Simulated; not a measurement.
**Pb₃₀YS₃₂ (charge +1): geometry relaxation (part 1 of 2)**

System: Pb₃₀YS₃₂ (defect cell, 63 atoms in the cell, total charge +1).
Method: DFT, PBEsol, PAW, plane waves.

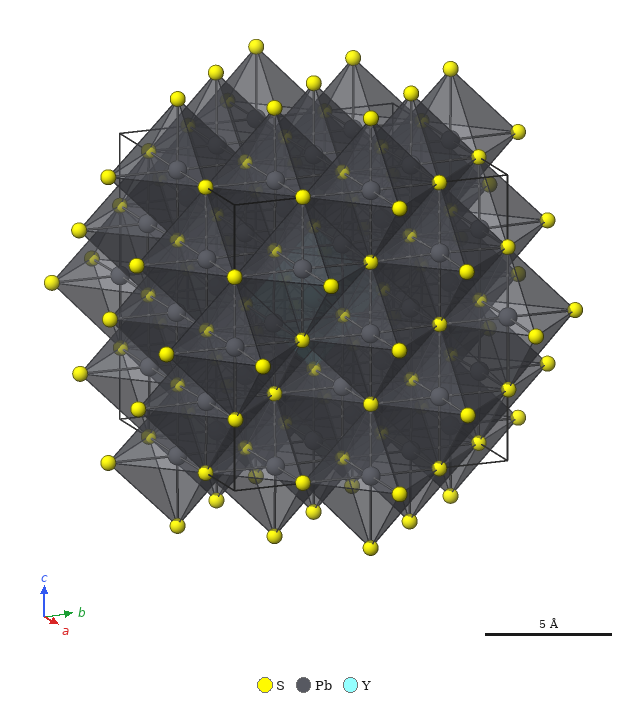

Fig. 1: The starting structure (polyhedral view of the cell of the calculation, seen slightly off an axis; polyhedra are completed across the faces of the cell). An atom can appear more than once, as a periodic image.

The input:
```yaml
crystal:
  lattice:
    - [11.800000, 0.000000, 0.000000]
    - [0.000000, 11.800000, 0.000000]
    - [0.000000, 0.000000, 11.800000]
  atoms:
    - { symbol: S, position: [0.250396, 0.000872, 0.000923] }
    - { symbol: S, position: [0.247463, 0.000395, 0.496603] }
    - { symbol: S, position: [0.251652, 0.499193, 0.998284] }
    - { symbol: S, position: [0.253519, 0.497473, 0.501480] }
    - { symbol: S, position: [0.749058, 0.999807, 0.999286] }
    - { symbol: S, position: [0.750787, 0.002572, 0.499375] }
    - { symbol: S, position: [0.747023, 0.501311, 0.998363] }
    - { symbol: S, position: [0.749774, 0.501640, 0.498450] }
    - { symbol: S, position: [0.999089, 0.251184, 0.000645] }
    - { symbol: S, position: [0.001231, 0.247279, 0.501369] }
    - { symbol: S, position: [0.999679, 0.750311, 0.999130] }
    - { symbol: S, position: [0.998741, 0.751726, 0.502973] }
    - { symbol: S, position: [0.501413, 0.248366, 0.999254] }
    - { symbol: S, position: [0.500385, 0.249369, 0.501647] }
    - { symbol: S, position: [0.500463, 0.747671, 0.998632] }
    - { symbol: S, position: [0.502878, 0.752626, 0.500920] }
    - { symbol: S, position: [0.001707, 0.002789, 0.249210] }
    - { symbol: S, position: [0.000725, 0.000353, 0.747353] }
    - { symbol: S, position: [0.999911, 0.499814, 0.250607] }
    - { symbol: S, position: [0.999684, 0.498848, 0.747315] }
    - { symbol: S, position: [0.500479, 0.001943, 0.245640] }
    - { symbol: S, position: [0.499356, 0.001794, 0.751264] }
    - { symbol: S, position: [0.500623, 0.500193, 0.248192] }
    - { symbol: S, position: [0.499322, 0.500149, 0.748230] }
    - { symbol: S, position: [0.249902, 0.247075, 0.249195] }
    - { symbol: S, position: [0.248976, 0.249470, 0.751855] }
    - { symbol: S, position: [0.250611, 0.749628, 0.247736] }
    - { symbol: S, position: [0.249872, 0.746106, 0.749959] }
    - { symbol: S, position: [0.750308, 0.251521, 0.250714] }
    - { symbol: S, position: [0.751597, 0.250980, 0.752532] }
    - { symbol: S, position: [0.752215, 0.751544, 0.248955] }
    - { symbol: S, position: [0.745085, 0.748735, 0.750080] }
    - { symbol: Pb, position: [0.998945, 0.001890, 0.502384] }
    - { symbol: Pb, position: [0.999247, 0.500064, 0.998702] }
    - { symbol: Pb, position: [0.997244, 0.498989, 0.497026] }
    - { symbol: Pb, position: [0.501428, 0.000411, 0.997781] }
    - { symbol: Pb, position: [0.500627, 0.997370, 0.499882] }
    - { symbol: Pb, position: [0.501341, 0.499613, 0.998942] }
    - { symbol: Pb, position: [0.253170, 0.250351, 0.996840] }
    - { symbol: Pb, position: [0.250087, 0.253125, 0.500208] }
    - { symbol: Pb, position: [0.251013, 0.748702, 0.999200] }
    - { symbol: Pb, position: [0.251779, 0.750863, 0.498125] }
    - { symbol: Pb, position: [0.750357, 0.254282, 0.996972] }
    - { symbol: Pb, position: [0.750707, 0.247741, 0.498668] }
    - { symbol: Pb, position: [0.754427, 0.749451, 0.000060] }
    - { symbol: Pb, position: [0.750328, 0.749771, 0.498828] }
    - { symbol: Pb, position: [0.252885, 0.001571, 0.246970] }
    - { symbol: Pb, position: [0.247905, 0.997820, 0.747307] }
    - { symbol: Pb, position: [0.251944, 0.497848, 0.252080] }
    - { symbol: Pb, position: [0.249818, 0.500898, 0.748224] }
    - { symbol: Pb, position: [0.752875, 0.001194, 0.251154] }
    - { symbol: Pb, position: [0.753561, 0.001617, 0.748698] }
    - { symbol: Pb, position: [0.749800, 0.500223, 0.249844] }
    - { symbol: Pb, position: [0.751893, 0.499362, 0.749400] }
    - { symbol: Pb, position: [0.003760, 0.250255, 0.249978] }
    - { symbol: Pb, position: [0.000810, 0.248761, 0.750758] }
    - { symbol: Pb, position: [0.000009, 0.750750, 0.250940] }
    - { symbol: Pb, position: [0.999940, 0.751583, 0.753548] }
    - { symbol: Pb, position: [0.497586, 0.250669, 0.250727] }
    - { symbol: Pb, position: [0.499238, 0.249049, 0.751670] }
    - { symbol: Pb, position: [0.499936, 0.750395, 0.251622] }
    - { symbol: Pb, position: [0.500654, 0.751247, 0.747849] }
    - { symbol: Y, position: [0.499558, 0.501301, 0.501074] }
  symmetry: { detect: false }
kpoints:
  mp_grid: { grid: [1, 1, 1], shift: [0.25, 0.25, 0.25] }
hamiltonian:
  xc: pbesol
total_charge: 1
scf:
  occupations: { method: fermi_dirac, width: 0.01 }
relax:
  f_tol: 0.03
  max_steps: 80
  escape_saddle: false
  adjacent_minimum: "off"
output:
  forces: true
  eigenvalues: true
  populations: true
  charged_corrections: { epsilon: 170 }
```

Machine: 1 × NVIDIA H100 80GB HBM3, 4 threads of AMD EPYC, 65 GiB of memory available, shared host.

Command:
```bash
dft run in.yaml --threads 4 --pin off --max-ram 61750MiB --runs-dir r --events-out ev --progress --plain --backend cuda --devices 0, --max-vram 37GiB
```

Log:
```
Pseudopotentials: kind: paw
Functional definition: PBEsol
  exchange = pbesol_x
  correlation = pbesol_c
Crystal: 63 atoms, lattice volume = 1643.032 Å³
Basis set: ecut = 420 eV, 31967 PW (Γ), exchange–correlation on 160×160×160 points (8 copies of the dense FFT grid, shifted against one another)
Bands: 374, of which v1, the nominal top of the filled ones, is band 311 counted from 1 (310 counted from 0)
Symmetry: 1 space group operations
k-points: 1
Non-local potential: S, projectors of the file, l = 0: 2, l = 1: 2, l = 2: 2
Non-local potential: Pb, projectors of the file, l = 0: 2, l = 1: 2, l = 2: 2, l = 3: 2
Non-local potential: Y, projectors of the file, l = 0: 3, l = 1: 2, l = 2: 2, l = 3: 1
PAW form: soft (Blöchl's): semilocal exchange-correlation on the pseudo side does not see the compensation charge
PAW frozen core: S, regenerated for the run's functional, and the local potential with it (the file was generated under x = pbe(κ = 0.804, μ = 0.2195149727645171), c = pbe(β = 0.06672455060314922))
PAW frozen core: Pb, regenerated for the run's functional, and the local potential with it (the file was generated under x = pbe(κ = 0.804, μ = 0.2195149727645171), c = pbe(β = 0.06672455060314922))
PAW frozen core: Y, regenerated for the run's functional, and the local potential with it (the file was generated under x = pbe(κ = 0.804, μ = 0.2195149727645171), c = pbe(β = 0.06672455060314922))
PAW one-centre angular grid: S, 110 points (default); XC on 64 Gauss nodes
PAW one-centre angular grid: Pb, 590 points (default); XC on 64 Gauss nodes
PAW one-centre angular grid: Y, 590 points (default); XC on 64 Gauss nodes
Initial density: superposition of atomic densities (neutral atoms scaled as one to the charged cell's electrons: chi_scale 0, normalization atom), corrected by the library's trained network
Initial wavefunctions: pseudopotential atomic-orbital guess
Functional: x = pbesol(κ = 0.804, μ = 0.12345679012345678), c = pbesol(β = 0.046)
SCF iter   1: F=—  HF=-384804.368395 eV  |F-HF|=—  |Δ(HF+E_count)|=         —  Δρ=7.25e-3  dr2=2.66e0  ethr=1.77e-3  ⟨swp⟩=6.0  Hψ=1403  notcnv=0  defer=31
preconditioner: auto → Resta (q_TF=auto, 2.321 Å⁻¹)  ε∞=3.7  [insulator: Δε(μ)=0.049 eV  Ē_g=13.716 eV  σ=0.010 eV  W_gap=0.84  n_scr=340 (ndim 8)  ℏωp=22.7 eV  f_vac=0.009  D(μ)=29.32/eV (n_scr^D=170)  ε∞_Penn≈3.7]
SCF iter   2: F=—  HF=-384804.003008 eV  |F-HF|=—  |Δ(HF+E_count)|=   3.65e-1  Δρ=3.14e-3  dr2=4.52e-1  ethr=4.27e-4  ⟨swp⟩=1.0  Hψ=431  notcnv=0  defer=57
preconditioner: auto → Kerker (q_TF=auto, 2.321 Å⁻¹)  [metal: Δε(μ)=0.010 eV  Ē_g=13.693 eV  σ=0.010 eV  W_gap=0.24  n_scr=340 (ndim 8)  ℏωp=22.7 eV  f_vac=0.009  D(μ)=94.74/eV (n_scr^D=924)]
SCF iter   3: F=—  HF=-384803.933967 eV  |F-HF|=—  |Δ(HF+E_count)|=   6.90e-2  Δρ=1.37e-3  dr2=7.88e-2  ethr=7.27e-5  ⟨swp⟩=2.0  Hψ=398  notcnv=0  defer=58
SCF iter   4: F=—  HF=-384803.919143 eV  |F-HF|=—  |Δ(HF+E_count)|=   1.48e-2  Δρ=4.41e-4  dr2=1.48e-2  ethr=1.27e-5  ⟨swp⟩=4.0  Hψ=455  notcnv=0  defer=58
SCF iter   5: F=—  HF=-384803.918177 eV  |F-HF|=—  |Δ(HF+E_count)|=   9.66e-4  Δρ=1.51e-4  dr2=1.86e-3  ethr=2.38e-6  ⟨swp⟩=2.0  Hψ=375  notcnv=0  defer=58
SCF iter   6: F=—  HF=-384803.917990 eV  |F-HF|=—  |Δ(HF+E_count)|=   1.87e-4  Δρ=6.69e-5  dr2=6.26e-4  ethr=2.99e-7  ⟨swp⟩=2.0  Hψ=406  notcnv=0  defer=58
SCF iter   7: F=—  HF=-384803.917949 eV  |F-HF|=—  |Δ(HF+E_count)|=   4.02e-5  Δρ=4.09e-5  dr2=1.22e-4  ethr=1.01e-7  ⟨swp⟩=2.0  Hψ=371  notcnv=0  defer=58
SCF iter   8: F=—  HF=-384803.917951 eV  |F-HF|=—  |Δ(HF+E_count)|=   1.24e-6  Δρ=2.87e-5  dr2=4.66e-5  ethr=1.97e-8  ⟨swp⟩=2.0  Hψ=448  notcnv=0  defer=58
SCF iter   9: F=-384803.917952 eV  HF=-384803.917953 eV  |F-HF|=1.15e-6  |Δ(HF+E_count)|=   2.16e-6  Δρ=9.10e-6  dr2=6.71e-6  ethr=3.62e-9  ⟨swp⟩=13.0  Hψ=2030  notcnv=0
SCF 1 converged in 9 iterations: F = -384803.917952 eV  dr2 = 6.71e-6
  greatest PAW one-centre occupation: 0.992 electrons in one spin orbital (limit 2), on the Y atom at site 62 (counted from 0), in its partial waves of l = 0
relax step   1: F+E_penalty+E_count = -384803.91795169 eV  Δ(F+E_penalty+E_count) = +0.000e0 eV  max|allowed force component| = 1.154e0 eV/Å  Δτ_max = 0.0000 Å  (9 SCF iters, dr2 threshold 2.25e-5 eV, accepted)
Initial density: handed on by an earlier stage of this run
Initial wavefunctions: those handed on with the density
iter 1 solved again at ethr=3.59e-4 eV; its pass at ethr=3.10e-3 eV (dr2=2.23e0 eV) is discarded
SCF iter   1: F=—  HF=-384805.272670 eV  |F-HF|=—  |Δ(HF+E_count)|=         —  Δρ=4.03e-3  dr2=2.24e0  ethr=3.59e-4  ⟨swp⟩=1.0  Hψ=1261  notcnv=0  defer=58
preconditioner: auto → Kerker (q_TF=auto, 2.321 Å⁻¹)  [metal: Δε(μ)=0.007 eV  Ē_g=13.672 eV  σ=0.010 eV  W_gap=0.17  n_scr=340 (ndim 8)  ℏωp=22.7 eV  f_vac=0.009  D(μ)=117.59/eV (n_scr^D=1308)]
SCF iter   2: F=—  HF=-384805.097424 eV  |F-HF|=—  |Δ(HF+E_count)|=   1.75e-1  Δρ=2.63e-3  dr2=1.23e0  ethr=3.59e-4  ⟨swp⟩=2.0  Hψ=318  notcnv=0  defer=58
SCF iter   3: F=—  HF=-384804.910224 eV  |F-HF|=—  |Δ(HF+E_count)|=   1.87e-1  Δρ=7.97e-4  dr2=1.53e-1  ethr=1.97e-4  ⟨swp⟩=3.0  Hψ=418  notcnv=0  defer=58
SCF iter   4: F=—  HF=-384804.892279 eV  |F-HF|=—  |Δ(HF+E_count)|=   1.79e-2  Δρ=4.52e-4  dr2=2.94e-2  ethr=2.45e-5  ⟨swp⟩=3.0  Hψ=405  notcnv=0  defer=58
SCF iter   5: F=—  HF=-384804.888010 eV  |F-HF|=—  |Δ(HF+E_count)|=   4.27e-3  Δρ=2.24e-4  dr2=5.37e-3  ethr=4.73e-6  ⟨swp⟩=4.0  Hψ=441  notcnv=0  defer=55
SCF iter   6: F=—  HF=-384804.887417 eV  |F-HF|=—  |Δ(HF+E_count)|=   5.93e-4  Δρ=1.05e-4  dr2=9.05e-4  ethr=8.63e-7  ⟨swp⟩=2.0  Hψ=409  notcnv=0  defer=55
SCF iter   7: F=—  HF=-384804.887409 eV  |F-HF|=—  |Δ(HF+E_count)|=   7.74e-6  Δρ=3.76e-5  dr2=1.51e-4  ethr=1.45e-7  ⟨swp⟩=2.0  Hψ=402  notcnv=0  defer=55
SCF iter   8: F=-384804.887431 eV  HF=-384804.887437 eV  |F-HF|=5.54e-6  |Δ(HF+E_count)|=   2.74e-5  Δρ=1.97e-5  dr2=3.96e-5  ethr=1.34e-8  ⟨swp⟩=11.0  Hψ=1971  notcnv=0
SCF 2 converged in 8 iterations: F = -384804.887431 eV  dr2 = 3.96e-5
  greatest PAW one-centre occupation: 0.993 electrons in one spin orbital (limit 2), on the Y atom at site 62 (counted from 0), in its partial waves of l = 0
relax step   2: F+E_penalty+E_count = -384804.88743112 eV  Δ(F+E_penalty+E_count) = -9.695e-1 eV  max|allowed force component| = 2.499e-1 eV/Å  Δτ_max = 0.1950 Å  (8 SCF iters, dr2 threshold 8.32e-5 eV, accepted)
SCF iter   1: F=—  HF=-384804.946762 eV  |F-HF|=—  |Δ(HF+E_count)|=         —  Δρ=8.63e-4  dr2=5.03e-2  ethr=2.58e-4  ⟨swp⟩=4.0  Hψ=670  notcnv=0  defer=55
preconditioner: auto → Resta (q_TF=auto, 2.321 Å⁻¹)  ε∞=3.7  [insulator: Δε(μ)=1.635 eV  Ē_g=13.846 eV  σ=0.010 eV  W_gap=0.58  n_scr=340 (ndim 8)  ℏωp=22.8 eV  f_vac=0.009  D(μ)=130.86/eV (n_scr^D=1502)  ε∞_Penn≈3.7]
SCF iter   2: F=—  HF=-384804.940010 eV  |F-HF|=—  |Δ(HF+E_count)|=   6.75e-3  Δρ=4.55e-4  dr2=8.03e-3  ethr=8.09e-6  ⟨swp⟩=2.0  Hψ=438  notcnv=0  defer=55
SCF iter   3: F=—  HF=-384804.939666 eV  |F-HF|=—  |Δ(HF+E_count)|=   3.45e-4  Δρ=1.41e-4  dr2=5.54e-4  ethr=1.29e-6  ⟨swp⟩=2.0  Hψ=630  notcnv=0  defer=55
SCF iter   4: F=—  HF=-384804.941472 eV  |F-HF|=—  |Δ(HF+E_count)|=   1.81e-3  Δρ=3.87e-5  dr2=6.29e-5  ethr=8.91e-8  ⟨swp⟩=2.0  Hψ=415  notcnv=0  defer=55
SCF iter   5: F=—  HF=-384804.941477 eV  |F-HF|=—  |Δ(HF+E_count)|=   5.19e-6  Δρ=1.36e-5  dr2=7.98e-6  ethr=1.01e-8  ⟨swp⟩=2.0  Hψ=425  notcnv=0  defer=55
SCF iter   6: F=-384804.941479 eV  HF=-384804.941479 eV  |F-HF|=2.89e-7  |Δ(HF+E_count)|=   2.04e-6  Δρ=3.89e-6  dr2=4.82e-7  ethr=6.27e-10  ⟨swp⟩=12.0  Hψ=1537  notcnv=0
SCF 3 converged in 6 iterations: F = -384804.941479 eV  dr2 = 4.82e-7
relax step   3: F+E_penalty+E_count = -384804.94147949 eV  Δ(F+E_penalty+E_count) = -5.405e-2 eV  max|allowed force component| = 6.833e-2 eV/Å  Δτ_max = 0.0364 Å  (6 SCF iters, dr2 threshold 3.90e-6 eV, accepted)
SCF iter   1: F=—  HF=-384804.952098 eV  |F-HF|=—  |Δ(HF+E_count)|=         —  Δρ=7.08e-4  dr2=1.51e-2  ethr=4.49e-5  ⟨swp⟩=3.0  Hψ=760  notcnv=0  defer=55
preconditioner: auto → Resta (q_TF=auto, 2.321 Å⁻¹)  ε∞=3.7  [insulator: Δε(μ)=1.636 eV  Ē_g=13.843 eV  σ=0.010 eV  W_gap=0.64  n_scr=340 (ndim 8)  ℏωp=22.8 eV  f_vac=0.009  D(μ)=133.04/eV (n_scr^D=1550)  ε∞_Penn≈3.7]
SCF iter   2: F=—  HF=-384804.949973 eV  |F-HF|=—  |Δ(HF+E_count)|=   2.13e-3  Δρ=3.64e-4  dr2=2.97e-3  ethr=2.42e-6  ⟨swp⟩=2.0  Hψ=445  notcnv=0  defer=55
SCF iter   3: F=—  HF=-384804.950498 eV  |F-HF|=—  |Δ(HF+E_count)|=   5.25e-4  Δρ=8.97e-5  dr2=2.38e-4  ethr=4.77e-7  ⟨swp⟩=2.0  Hψ=630  notcnv=0  defer=55
SCF iter   4: F=—  HF=-384804.949554 eV  |F-HF|=—  |Δ(HF+E_count)|=   9.44e-4  Δρ=2.21e-5  dr2=1.40e-5  ethr=3.82e-8  ⟨swp⟩=2.0  Hψ=403  notcnv=0  defer=55
SCF iter   5: F=—  HF=-384804.952261 eV  |F-HF|=—  |Δ(HF+E_count)|=   2.71e-3  Δρ=6.50e-6  dr2=1.71e-6  ethr=2.25e-9  ⟨swp⟩=2.0  Hψ=630  notcnv=0  defer=55
SCF iter   6: F=—  HF=-384804.952262 eV  |F-HF|=—  |Δ(HF+E_count)|=   3.77e-7  Δρ=2.18e-6  dr2=1.68e-7  ethr=2.75e-10  ⟨swp⟩=2.0  Hψ=415  notcnv=0  defer=55
SCF iter   7: F=-384804.952262 eV  HF=-384804.952262 eV  |F-HF|=6.98e-10  |Δ(HF+E_count)|=   4.72e-8  Δρ=6.05e-7  dr2=1.33e-8  ethr=1.61e-11  ⟨swp⟩=12.0  Hψ=1672  notcnv=0
SCF 4 converged in 7 iterations: F = -384804.952262 eV  dr2 = 1.33e-8
relax step   4: F+E_penalty+E_count = -384804.95226190 eV  Δ(F+E_penalty+E_count) = -1.078e-2 eV  max|allowed force component| = 1.510e-2 eV/Å  Δτ_max = 0.0388 Å  (7 SCF iters, accepted)
```

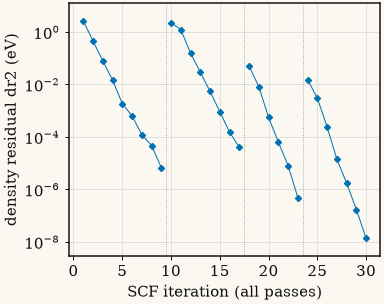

Fig. 2: Convergence of the self-consistent field: density residual dr2 against the SCF iteration. The dotted lines part the SCF passes of the relaxation: geometry steps, rejected trials and re-solves on a re-selected basis. The passes take 9, 8, 6 and 7 iterations.

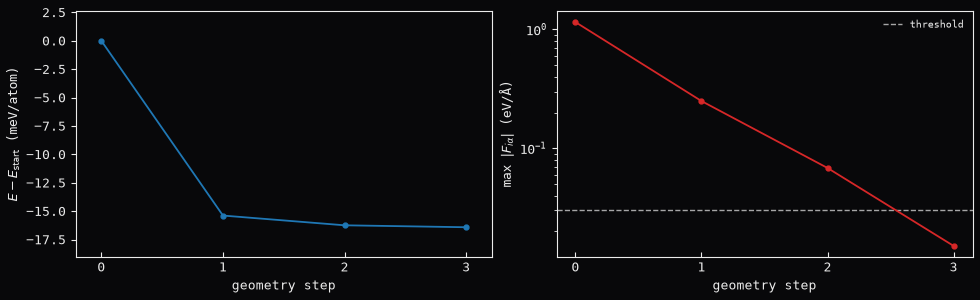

Fig. 3: Progress of the relaxation, step by step (the first geometry is step 0 here and step 1 in the log).

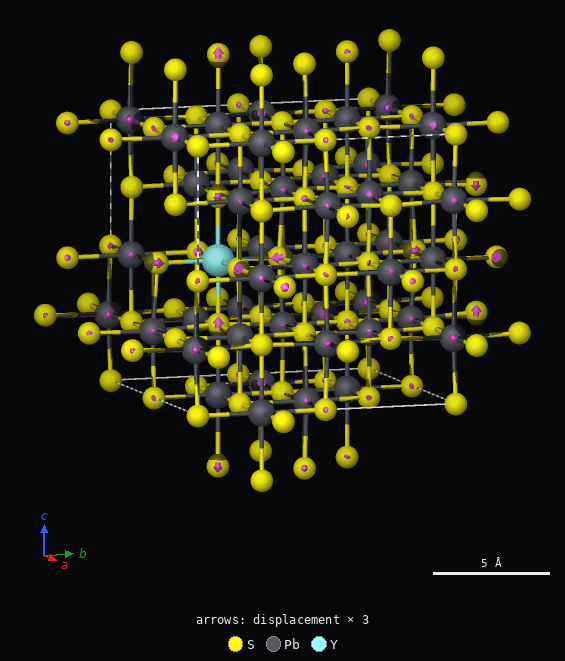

Fig. 4: Start (faint) and end (solid) with the displacements as pink arrows, magnified 3 times (ball-and-stick view of the cell of the calculation (origin shifted), with bonded neighbours outside it, seen slightly off an axis). Over 3 geometry steps the energy falls by 16.4 meV per atom. Largest force component: 1.2 eV/Å at the start, 0.015 eV/Å at the end. The largest move is that of S16, 0.20 Å. By element the largest moves are S 0.20 Å, Pb 0.15 Å, Y 0.03 Å. The lattice vectors keep their values. Among the contacts that change: S16–Pb37 2.888 → 3.120 Å, S8–Pb35 2.920 → 3.124 Å, S23–Y63 2.984 → 2.785 Å, S14–Y63 2.973 → 2.784 Å. Among the angles that change: S16–Pb61–S23 91.3° → 83.0°, S4–Pb40–S14 90.1° → 82.6°, Pb50–S24–Pb54 179.7° → 172.7°. (Atoms are counted from 1 in the order of the input.)

Cost: the PBEsol relaxation behind this (63 atoms in its input) took 16 s of wall time on one NVIDIA H100 GPU, with 4 threads of AMD EPYC 7R13. The machine was shared, and the program was a development build.
